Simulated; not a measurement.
# The potential across La/Al(110)

A slab of La/Al(110) between vacuum on both sides (PBE, 4 × 5 k-points in the plane). The curve is the electrostatic potential energy of an electron, averaged over planes parallel to the surface; zero is the Fermi level.

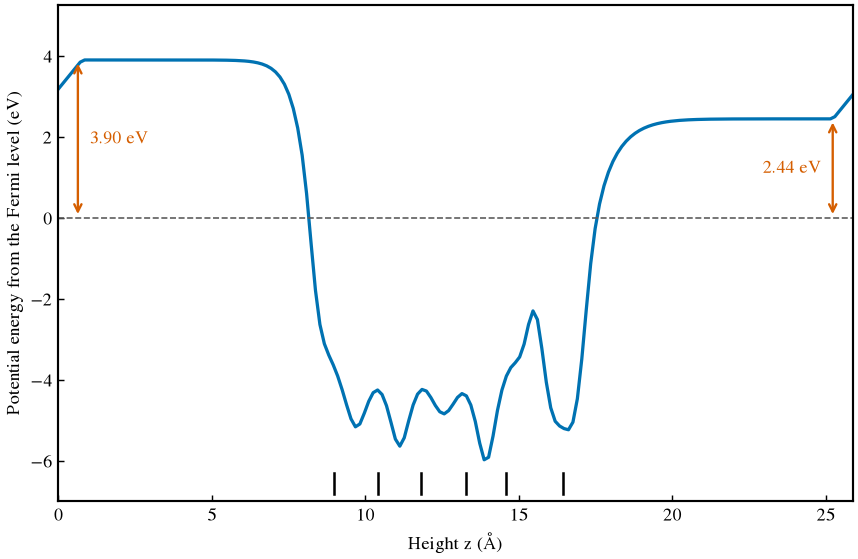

Away from the slab the potential is flat, and its height above the Fermi level is the work function: 2.44 eV on the upper face and 3.90 eV on the lower one. The difference of 1.46 eV is the step that the slab's dipole makes between its two sides. The kink at the cell's edge is the counter-step of the dipole correction. The ticks at the foot mark the six atomic layers, the adsorbate among them, 7.4 Å from the first to the last. There is one La atom to 23.2 Å² of surface. La sits on the upper face alone, in hollows; whether it would rather sit elsewhere isn't told here. The lower face is bare. Near the atoms the curve depends on how their cores are smoothed; only its flat parts count here. With so few layers the work function can still change by about a tenth of an eV as the slab grows.

Values given without a source come from calculations.

Run time: 3.5 min on 4 threads of Arm Neoverse V1, shared host (relaxation of atoms and DOS, PBE, LaAl10, 22 atoms, k-mesh 4×5×1, cutoff 420 eV).
